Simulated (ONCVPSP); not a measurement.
**Run report: Ce, pseudopotential generation**

- system: cerium (Ce, Z = 58), core [Kr] 4d10, reference valence 4f1 5s2 5p6 5d1 6s1 6p1, valence charge 12.
- method: ONCV potential, PBE, scalar-relativistic, made with ONCVPSP 4.0.1

### Input file
```
# ATOM AND REFERENCE CONFIGURATION
# atsym  z   nc   nv     iexc    psfile
  Ce 58.00    9    6        4      upf
#
#   n    l    f
    1    0    2.00
    2    0    2.00
    2    1    6.00
    3    0    2.00
    3    1    6.00
    3    2   10.00
    4    0    2.00
    4    1    6.00
    4    2   10.00
    4    3    1.00
    5    0    2.00
    5    1    6.00
    5    2    1.00
    6    0    1.00
    6    1    1.00
#
# PSEUDOPOTENTIAL AND OPTIMIZATION
# lmax
    3
#
#   l,   rc,      ep,       ncon, nbas, qcut
    0    2.05    0.00    3    8    6.90
    1    2.90    0.00    3    7    4.40
    2    2.35    0.00    3    8    3.90
    3    0.95    0.00    4    8   19.60
#
# LOCAL POTENTIAL
# lloc, lpopt,  rc(5),   dvloc0
    3    5    0.95    0.00
#
# VANDERBILT-KLEINMAN-BYLANDER PROJECTORs
# l, nproj, debl
    0    2    1.70
    1    2    1.10
    2    1    2.40
    3    0    2.10
#
# MODEL CORE CHARGE
# icmod, fcfact, rcfact
    0    0.00    0.00
#
# LOG DERIVATIVE ANALYSIS
# epsh1, epsh2, depsh
   -3.00    5.00    0.02
#
# OUTPUT GRID
# rlmax, drl
    6.00    0.01
#
# TEST CONFIGURATIONS
# ncnf
    4
# nvcnf
#   n    l    f
    6
    4    3    1.00
    5    0    2.00
    5    1    6.00
    5    2    1.00
    6    0    2.00
    6    1    0.00
#
    6
    4    3    1.00
    5    0    2.00
    5    1    6.00
    5    2    1.00
    6    0    1.00
    6    1    0.00
#
    6
    4    3    1.00
    5    0    2.00
    5    1    6.00
    5    2    1.00
    6    0    0.00
    6    1    0.00
#
    6
    4    3    2.00
    5    0    2.00
    5    1    6.00
    5    2    1.00
    6    0    0.00
    6    1    0.00
#
```

Hardware: 1 CPU thread, shared host.

Command:
```bash
oncvpsp.x < Ce.dat > Ce.out
```

### The program's output (extracts)
```
ONCVPSP  (Optimized Norm-Conservinng Vanderbilt PSeudopotential)
scalar-relativistic version 4.0.1

#   n    l    f        energy (Ha)
    1    0    2.00    -1.4799832E+03
    2    0    2.00    -2.3700103E+02
    2    1    6.00    -2.1225396E+02
    3    0    2.00    -5.1067370E+01
    3    1    6.00    -4.3198085E+01
    3    2   10.00    -3.2023716E+01
    4    0    2.00    -1.0366706E+01
    4    1    6.00    -7.7981824E+00
    4    2   10.00    -4.1020483E+00
    4    3    1.00    -2.3920687E-01
    5    0    2.00    -1.5334348E+00
    5    1    6.00    -8.9468207E-01
    5    2    1.00    -1.4537271E-01
    6    0    1.00    -1.6050964E-01
    6    1    1.00    -6.8544660E-02

Reference configufation results
  iterations    29
  all-electron total energy (Ha)   -8.86036639D+03

Begin loop to  construct optimized pseudo wave functions
and semi-local pseudopoentials for all angular momenta

Calculating optimized projector #   1

 for l=   0

    Fraction of norm inside rc  0.862919
    Optimizing pswf for qcut=   6.90 a_B^-1,  ecut=  23.81 Ha
    Residual kinetic energy error=  5.05D-08 Ha
 ERROR pspot:  first pseudo wave function has node,          program will stop
 ERROR pspot: try changing psp parameters for this l
```

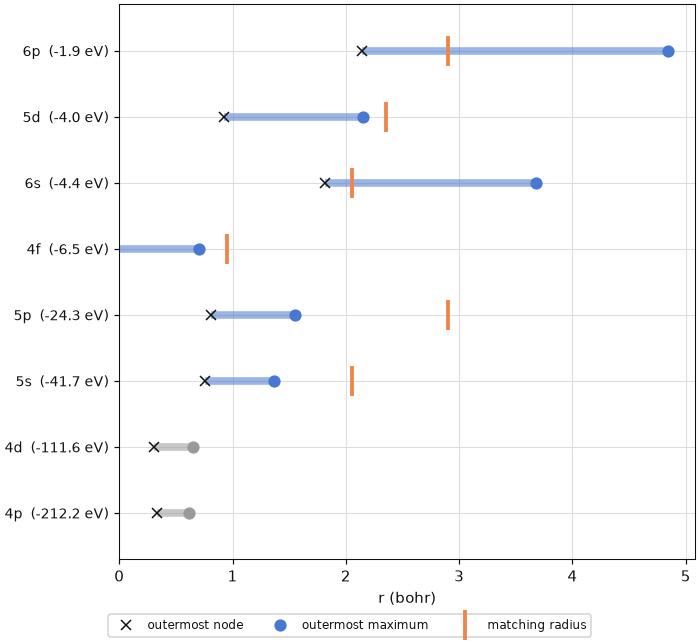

Fig. 1: Outer shells of the all-electron reference atom: each bar runs from the outermost node (or the nucleus) to the outermost maximum of u(r); the tick is the radius chosen for the pseudo-wave. Shells without a tick have no pseudo-wave of their own. Levels, nodes and maxima are from ld1.x, scalar-relativistic.

- Radii against the shells: 5s: 2.05 bohr, outside the maximum; 5p: 2.90 bohr, outside the maximum; 4f: 0.95 bohr, outside the maximum; 6s: 2.05 bohr, between node and maximum; 5d: 2.35 bohr, outside the maximum; 6p: 2.90 bohr, between node and maximum.

### What the run reported

```tsv
quantity	value
outcome	ended with an error
```

### What went wrong

The generator stopped with the message “ERROR pspot: first pseudo wave function has node, program will stop”. In words: the optimised pseudo-wave of the first projector has a node, so the radial equation cannot be inverted for a potential. It was at work on the s channel when it stopped.

Cost: the ONCVPSP run behind this lasted 0.23 s of wall time on one thread (processor not recorded).
